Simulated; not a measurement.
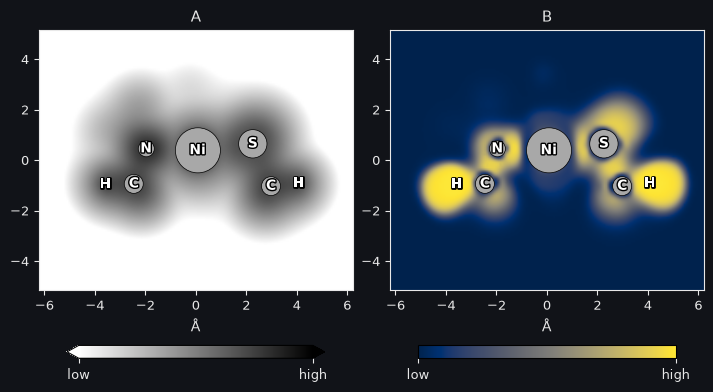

C8H22N2NiS2 (Ni(tmeda)(SMe)2): 2 fields on the plane of atoms N7, C8 and H20, with unlabelled colour scales. Grey discs cover the atomic cores.

Geometry: PBE-D4/def2-SVP.

Level of theory: RKS PBE0-D4/def2-TZVP.

> Which field does each panel show? The fields are: electron density and electron localisation function.

Panel A: electron density. Panel B: electron localisation function. From the grid: C–N (1.48 Å): the density is about 1.9 e/Å³ at the midpoint; the ELF peaks at about 0.90 between the atoms (a covalent bond). C–S (1.83 Å): ρ is about 1.2 e/Å³ halfway; the ELF peaks at about 0.90 between the atoms (a shared electron pair).

Time and hardware: the PBE0-D4/def2-TZVP single point behind this (35 atoms in its input) took 7.5 s on one NVIDIA H100 GPU, with 2 threads of AMD EPYC 7R13. The host and GPU were shared, and the program was a development build.
